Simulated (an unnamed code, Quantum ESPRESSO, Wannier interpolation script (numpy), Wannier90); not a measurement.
# Spin Hall response of honeycomb Si sheet capped with I on both sides

Aim: the intrinsic spin Hall conductivity of honeycomb Si sheet capped with I on both sides and its change with filling.

Main program and level: unnamed code; PBE, plane waves, spinors with spin–orbit coupling; Wannier interpolation.

### 1. Starting point

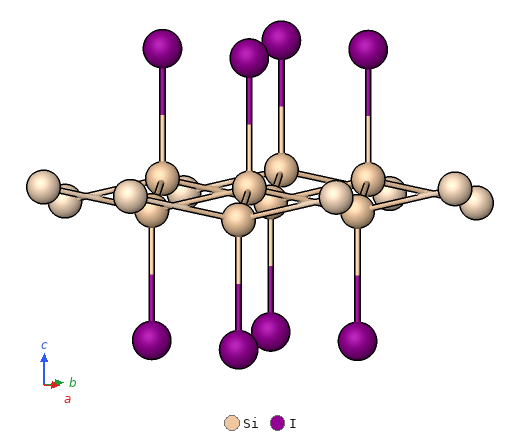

Start, viewed from the side, with the c axis up; silicon light orange, iodine purple. 2×2×1 cells are drawn. Some periodic images of atoms are drawn too.

The cell holds 4 atoms: 2 Si and 2 I. Cell: a = 3.971 Å, b = 3.971 Å, c = 18.500 Å, α = 90.0°, β = 90.0°, γ = 120.0°. own sheet built from covalent radii, 13 A of vacuum; start for a relaxation. Vacuum lies along c.

 

### 2. Coarse relaxation

The built sheet is only a guess, so atoms and in-plane cell are relaxed first, cheaply: no spin–orbit coupling and a coarse mesh. The height of the cell is held.

The input, input.yaml:

```yaml
crystal:
  lattice:
    - [3.97114, 0.0, 0.0]
    - [-1.98557, 3.439108, 0.0]
    - [0.0, 0.0, 18.5]
  atoms:
    - { symbol: Si, position: [0.33333333, 0.66666667, 0.51351351] }
    - { symbol: Si, position: [0.66666667, 0.33333333, 0.48648649] }
    - { symbol: I, position: [0.33333333, 0.66666667, 0.64864865] }
    - { symbol: I, position: [0.66666667, 0.33333333, 0.35135135] }
kpoints:
  mp_grid: { grid: [5, 5, 1] }
scf:
  occupations: { method: fermi_dirac, width: 0.05 }
  max_iter: 100
  lower_state_search: "off"
hamiltonian:
  xc: pbe
  pseudopotentials: { kind: paw, paw: { folder: soft_1 } }
relax:
  adjacent_minimum: "off"
  f_tol: 0.05
  max_steps: 40
  cell: { fix: [c, alpha, beta] }
```

Launch:

```bash
$ dft run input.yaml --threads 4 --pin off --max-ram 10240MiB --backend cpu --events-out ev --progress --plain --runs-dir out
```

Numbers of over 12 decimals in the logs are rounded to 6 here.

The program printed:

```text
Engine: dft, x86_64-unknown-linux-gnu
Pseudopotentials: kind: paw
Pseudopotential: Si, paw, valence charge 4, recommended cutoff 420 eV (normal), soft_1/Si.paw
Pseudopotential: I, paw, valence charge 17, recommended cutoff 420 eV (normal), soft_1/I.paw
Functional definition: PBE
  parameter kappa = 0.804
  parameter beta = 0.066725
  exchange = pbe_x(kappa = kappa, mu = beta*pi^2/3)
[...]
cell:  # Å, volume = 264.4050 Å³
    - [4.062409, 0, 0]
    - [-2.031205, 3.518150, 0]
    - [0, 0, 18.5]
  atoms:
    - { symbol: Si, position: [0.333333, 0.666667, 0.518177] }
    - { symbol: Si, position: [0.666667, 0.333333, 0.481823] }
    - { symbol: I, position: [0.333333, 0.666667, 0.652019] }
    - { symbol: I, position: [0.666667, 0.333333, 0.347981] }
[key lines of the parts left out:]
SCF converged after 7 iterations
Free energy (F): -16298.109012 eV
Fermi energy:    0.556388 eV
P = ⅓ Tr σ = 0.0480 GPa (0.480 kbar)
```

It took 3.6 s on 4 threads of Intel Xeon Platinum 8375C at 2.90GHz (Ice Lake), shared host; peak memory 0.58 GiB.

Relaxation path:

| step | energy less that of the first step (eV) | largest force component (eV/Å) | pressure (GPa) | volume (Å³) |
| --- | --- | --- | --- | --- |
| 1 | 0.0000 | 1.0998 | 1.32 | 252.66 |
| 2 | -0.1315 | 0.3943 | -0.02 | 256.84 |
| 3 | -0.1667 | 0.0352 | 0.05 | 264.41 |
| 4* | -0.1670 | 0.0353 | 0.05 | 264.41 |

Relaxation steps marked * repeat the geometry before them on a plane-wave basis chosen anew for their cell, so energy and pressure can jump there.

The run keeps the 12 symmetry operations that it works with, so distortions that break them were not tested.

| cell as run | before | after | change |
| --- | --- | --- | --- |
| a (Å) | 3.971 | 4.062 | +2.3 % |
| b (Å) | 3.971 | 4.062 | +2.3 % |

The atoms that moved most (Å, along periodic axes as changes of fractional coordinates times the final cell, across vacuum about the mean position):

| atom | dx | dy | dz | length |
| --- | --- | --- | --- | --- |
| Si1 | 0.000 | 0.000 | 0.086 | 0.086 |
| Si2 | 0.000 | 0.000 | -0.086 | 0.086 |
| I4 | 0.000 | 0.000 | -0.062 | 0.062 |
| I3 | 0.000 | 0.000 | 0.062 | 0.062 |

Final coordinates:

```cif
data_structure
_symmetry_space_group_name_H-M 'P 1'
_symmetry_Int_Tables_number 1
_cell_length_a 4.0624
_cell_length_b 4.0624
_cell_length_c 18.5000
_cell_angle_alpha 90.000
_cell_angle_beta 90.000
_cell_angle_gamma 120.000
_cell_volume 264.41
loop_
_atom_site_label
_atom_site_type_symbol
_atom_site_fract_x
_atom_site_fract_y
_atom_site_fract_z
_atom_site_occupancy
Si1 Si 0.33333 0.66667 0.51818 1
Si2 Si 0.66667 0.33333 0.48182 1
I3 I 0.33333 0.66667 0.65202 1
I4 I 0.66667 0.33333 0.34798 1
```

### 3. Relaxation

A finer mesh and a tighter force limit carry the relaxation on; a new start also renews the basis for the changed cell.

input.yaml, the sections that differ from step 2:

```yaml
crystal:
  lattice:
    - [4.0624091446, 0.0, 0.0]
    - [-2.0312045723, 3.5181495197, 0.0]
    - [0.0, 0.0, 18.5]
  atoms:
    - { symbol: Si, position: [0.3333333333, 0.6666666667, 0.5181770235] }
    - { symbol: Si, position: [0.6666666667, 0.3333333333, 0.4818229765] }
    - { symbol: I, position: [0.3333333333, 0.6666666667, 0.6520188628] }
    - { symbol: I, position: [0.6666666667, 0.3333333333, 0.3479811372] }
kpoints:
  mp_grid: { grid: [7, 7, 1] }
relax:
  adjacent_minimum: "off"
  f_tol: 0.01
  max_steps: 60
  cell: { fix: [c, alpha, beta] }
# scf, hamiltonian: as in step 2
```

The program printed:

```text
[...]
Crystal: 4 atoms, lattice volume = 264.405 Å³
Basis set: ecut = 420 eV, 5149 PW (Γ), exchange–correlation on 60×60×250 points (8 copies of the dense FFT grid, shifted against one another)
Bands: 26, of which v1, the nominal top of the filled ones, is band 21 counted from 1 (20 counted from 0)
Symmetry: 12 space group operations
[...]
k-points: 8 of 49
[...]
P = ⅓ Tr σ = 0.0011 GPa (0.011 kbar)
--- Relaxed structure (3 steps of the walk, 2 accepted, 1 SCFs on fresh bases) ---
[...]
cell:  # Å, volume = 264.3460 Å³
    - [4.061956, 0.0, 0]
    - [-2.030978, 3.517757, 0]
    - [0, 0, 18.5]
  atoms:
    - { symbol: Si, position: [0.333333, 0.666667, 0.518437] }
    - { symbol: Si, position: [0.666667, 0.333333, 0.481563] }
    - { symbol: I, position: [0.333333, 0.666667, 0.652318] }
    - { symbol: I, position: [0.666667, 0.333333, 0.347682] }
[key lines of the parts left out:]
SCF converged after 10 iterations
Free energy (F): -16298.136453 eV
Fermi energy:    0.576291 eV
```

Elapsed: 3 s, on 4 threads; peak memory 0.6 GiB.

The steps of the relaxation:

| step | energy less that of the first step (eV) | largest force component (eV/Å) | pressure (GPa) | volume (Å³) |
| --- | --- | --- | --- | --- |
| 1 | 0.0000 | 0.0490 | 0.04 | 264.41 |
| 2 | 0.0002 | 0.0424 | -0.03 | 263.85 |
| 3 | -0.0003 | 0.0059 | 0.00 | 264.35 |
| 4* | -0.0003 | 0.0059 | 0.00 | 264.35 |

Relaxation steps marked * repeat the geometry before them on a plane-wave basis chosen anew for their cell, so energy and pressure can jump there. Relaxation step 2 was tried and not accepted.

Forces are held to the 12 operations that the run works with; a distortion that breaks them can't arise in this run.

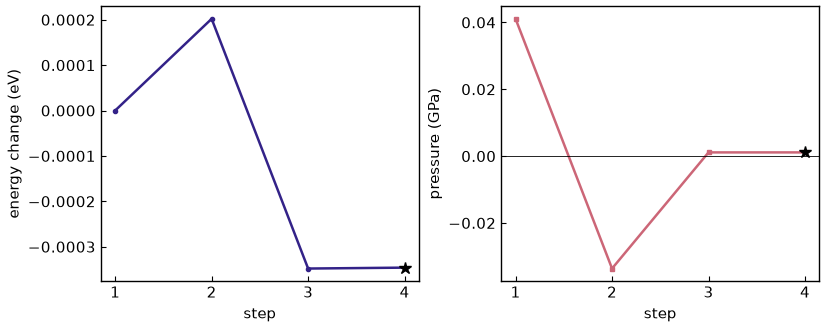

Energy and pressure along the relaxation. Stars mark steps on a basis chosen anew.

| cell as run | before | after | change |
| --- | --- | --- | --- |
| a (Å) | 4.062 | 4.062 | -0.0 % |
| b (Å) | 4.062 | 4.062 | -0.0 % |

The relaxed structure:

```xyz
4
Lattice="4.0620 0.0000 0.0000 -2.0310 3.5178 0.0000 0.0000 0.0000 18.5000" Properties=species:S:1:pos:R:3
Si    0.0000    2.3452    9.5911
Si    2.0310    1.1726    8.9089
I     0.0000    2.3452   12.0679
I     2.0310    1.1726    6.4321
```

### 4. SCF on spinors

Without spin–orbit coupling the spin Hall conductivity of a non-magnetic crystal vanishes, so the run uses two-component states. It also sets the energy scale for the windows of the Wannier step. A path through the zone is solved too, as a test for the model.

The input, input.yaml:

```yaml
crystal:
  lattice:
    - [4.0619561204, 0.0, 0.0]
    - [-2.0309780602, 3.5177571893, 0.0]
    - [0.0, 0.0, 18.5]
  atoms:
    - { symbol: Si, position: [0.3333333333, 0.6666666667, 0.5184368438] }
    - { symbol: Si, position: [0.6666666667, 0.3333333333, 0.4815631562] }
    - { symbol: I, position: [0.3333333333, 0.6666666667, 0.652318372] }
    - { symbol: I, position: [0.6666666667, 0.3333333333, 0.347681628] }
kpoints:
  mp_grid: { grid: [6, 6, 1] }
  band_path:
    path:
      - [0.0, 0.0, 0.0]
      - [0.5, 0.0, 0.0]
      - [0.3333333333, 0.3333333333, 0.0]
      - [0.0, 0.0, 0.0]
    npoints: 15
scf:
  occupations: { method: fermi_dirac, width: 0.05 }
  n_extra_bands: 12
  max_iter: 120
  lower_state_search: "off"
hamiltonian:
  xc: pbe
  pseudopotentials: { kind: paw_fr, paw: { folder: soft_1 } }
magnetization:
  noncollinear: true
  spin_orbit: true
output:
  write_bands: true
  eigenvalues: true
checkpoint:
  write: ck
```

The program printed:

```text
[...]
non-collinear run that drives no moment, with spin-orbit: no starting moment large enough to seed its density (crystal.atoms[].spin), no starting occupations that ask for one, no magnetisation constraint and no magnetic field, so the semilocal B_xc is pinned to zero
Crystal: 4 atoms, lattice volume = 264.346 Å³
Basis set: ecut = 420 eV, 5149 PW (Γ)
Bands: 54, of which v1, the nominal top of the filled ones, is band 42 counted from 1 (41 counted from 0)
Symmetry: 12 space group operations + 12 with time reversal
[...]
k-points: 7 of 36
Projection manifold: j_resolved (fully-relativistic pseudo-atomic orbitals)
[...]
SCF iter   1: F=—  HF=-16304.403570 eV  |F-HF|=—  |Δ(HF+E_count)|=         —  Δρ=1.89e-2  dr2=9.51e-1  dr2_m=0.00e0 (ungated)  ethr=2.16e-3  |M|=0.00e0 ∫|m|=0.00e0 μB  |m|>n=0.0e0 m-floor=0.0e0 τ_xc=0.0e0  β_m=1.00  ⟨swp⟩=2.1  Hψ=1435  notcnv=0
[...]
spin=Noncollinear: LDOS preconditioning applied to the charge; magnetization (m_x, m_y, m_z) channels mix plain (no charge-response kernel on spin).
SCF iter   2: F=—  HF=-16304.467989 eV  |F-HF|=—  |Δ(HF+E_count)|=   6.44e-2  Δρ=8.29e-3  dr2=1.21e0  dr2_m=0.00e0 (ungated)  ethr=2.16e-3  |M|=0.00e0 ∫|m|=0.00e0 μB  |m|>n=0.0e0 m-floor=0.0e0 τ_xc=0.0e0  β_m=0.49  ⟨swp⟩=5.4  Hψ=694  notcnv=0  defer=26
[...]
spin=Noncollinear: Resta preconditioning applied to the charge; magnetization (m_x, m_y, m_z) channels mix plain (no charge-response kernel on spin).
SCF iter   3: F=—  HF=-16304.233910 eV  |F-HF|=—  |Δ(HF+E_count)|=   2.34e-1  Δρ=4.14e-3  dr2=4.54e-2  dr2_m=0.00e0 (ungated)  ethr=2.16e-3  |M|=0.00e0 ∫|m|=0.00e0 μB  |m|>n=0.0e0 m-floor=0.0e0 τ_xc=0.0e0  β_m=0.53  ⟨swp⟩=4.1  Hψ=378  notcnv=0  defer=34
[...]
SCF iter   8: F=-16304.232070 eV  HF=-16304.232070 eV  |F-HF|=1.16e-8  |Δ(HF+E_count)|=   1.01e-7  Δρ=3.28e-6  dr2=4.23e-8  dr2_m=0.00e0 (ungated)  ethr=2.38e-10  |M|=0.00e0 ∫|m|=0.00e0 μB  |m|>n=0.0e0 m-floor=0.0e0 τ_xc=0.0e0  ⟨swp⟩=15.6  Hψ=959  notcnv=0
SCF 1 converged in 8 iterations: F = -16304.232070 eV  dr2 = 4.23e-8
[...]
NSCF: frozen V_eff on 46 k-points
SCF converged after 8 iterations
Magnetization: |M| = 0.0000 μB,  M = (+0.0000, +0.0000, +0.0000) μB
Absolute magnetization: 0.0000 μB (∫|m|)
  site 0: m = (+0.0000, +0.0000, +0.0000) μB, |m| = 0.0000 μB  (R = 1.01 Å)
  site 1: m = (+0.0000, +0.0000, +0.0000) μB, |m| = 0.0000 μB  (R = 1.01 Å)
  site 2: m = (+0.0000, +0.0000, +0.0000) μB, |m| = 0.0000 μB  (R = 1.02 Å)
  site 3: m = (+0.0000, +0.0000, +0.0000) μB, |m| = 0.0000 μB  (R = 1.02 Å)
Free energy (F): -16304.232070 eV
[...]
Internal energy: -16304.230741 eV  (E = F + TS)
E sigma→0 (E₀):  -16304.231405 eV
Entropy (-TS):   -0.001329 eV (-0.332 meV/atom)
Fermi energy:    0.723494 eV
[...]
--- Band table (eV; the first three rows and the last of 7) ---
  k-point 0: bands = [... 38 lower, 0.0241, 0.0241, 0.5883, 0.5883, 0.8598, 0.8598, 1.8811, 1.8811, ... 8 higher]
  k-point 1: bands = [... 38 lower, -0.4653, -0.4653, 0.1733, 0.1733, 1.7492, 1.7492, 2.1273, 2.1273, ... 8 higher]
  k-point 2: bands = [... 38 lower, -0.8932, -0.8932, -0.1992, -0.1992, 1.3313, 1.3313, 2.4657, 2.4657, ... 8 higher]
  k-point 6: bands = [... 38 lower, -1.7611, -1.7611, -1.5528, -1.5528, 2.9992, 2.9992, 3.0347, 3.0347, ... 8 higher]
```

It took 17 s on 4 threads; peak memory 1.3 GiB; 66 s of CPU time.

Numbers from this step:

| Item | Value |
| --- | --- |
| Fermi energy | 0.7235 eV |
| gap, the smaller of mesh and path | 0.271 eV |

The run, held to time reversal, converged; its Fermi energy lies at 0.72 eV on this program's zero.

### 5. Topological invariants

The run restarts from the converged density, follows the filled states over planes of the zone, and reads parities where the symmetry of the state allows it.

Changes to input.yaml since step 4:

```diff
@@ -12,9 +12,2 @@
   mp_grid: { grid: [6, 6, 1] }
-  band_path:
-    path:
-      - [0.0, 0.0, 0.0]
-      - [0.5, 0.0, 0.0]
-      - [0.3333333333, 0.3333333333, 0.0]
-      - [0.0, 0.0, 0.0]
-    npoints: 15
 scf:
@@ -30,6 +23,5 @@
   spin_orbit: true
+checkpoint:
+  read: ck
 output:
-  write_bands: true
-  eigenvalues: true
-checkpoint:
-  write: ck
+  topological_invariants: true
```

The program printed:

```text
[...]
Crystal: 4 atoms, lattice volume = 264.346 Å³
Basis set: ecut = 420 eV, 5149 PW (Γ)
Bands: 54, of which v1, the nominal top of the filled ones, is band 42 counted from 1 (41 counted from 0)
Symmetry: 12 space group operations + 12 with time reversal
[...]
k-points: 7 of 36
[...]
--- Topological invariants of the lowest 42 bands, as many as the electrons (of this functional, at the state reached) ---
  two sampled axes: the sheet's index is ν = 0
  bands 42 and 43 are separated throughout the plane, as estimated from the states at the SCF's k-points
  smallest direct gap kept (no minimum is searched for): 0.2715 eV, known to 6.3e-4 eV, at k = (0.0000, 0.0000, 0.0000) in reciprocal vectors
  plane       ν
  k3 = 0      0
[key lines of the parts left out:]
Converged-ψ floor refinement (derivative, response, wavefunction or occupation consumer): ⟨swp⟩=9.6  Hψ=1917  notcnv=0
SCF converged after 3 iterations
Magnetization: |M| = 0.0000 μB,  M = (+0.0000, +0.0000, +0.0000) μB
Free energy (F): -16304.232070 eV
Fermi energy:    0.723484 eV
```

Run time: 14 s. Hardware: 4 threads; peak memory 1.3 GiB; 52 s of CPU time.

Planes of the zone:

| normal | place | result |
| --- | --- | --- |
| b3 | centre | ν = 0 |

Odd-parity filled bands at the time-reversal-invariant points:

| k | odd bands |
| --- | --- |
| (0.0, 0.0, 0.0) | 18 |
| (0.0, 0.5, 0.0) | 22 |
| (0.5, 0.0, 0.0) | 22 |
| (0.5, 0.5, 0.0) | 22 |

The Z₂ index is 0: no edge states are protected by time reversal.

(Part 1 of 2 ends here.)

[Logs and program files are shortened in this print: banners, set-up blocks, solver, clock and traceback lines can be left out without a mark of their own.]

[Logs are printed without paths, hosts, clocks, repeated set-up lines and the standing remarks that a program may print on its own settings, such as how far it seeks lower states.]

[Hosts, paths, dates, database ids (printed as entryN), source tags and the programs' standing remarks are cut or masked in the printed files.]

[Where a cell is said to come from a database of computed structures, the database is the Materials Project.]

[Lattice constants of own cells that a recipe calls measured were typed without a cited source.]

[This study's Quantum ESPRESSO runs used version 7.5.]
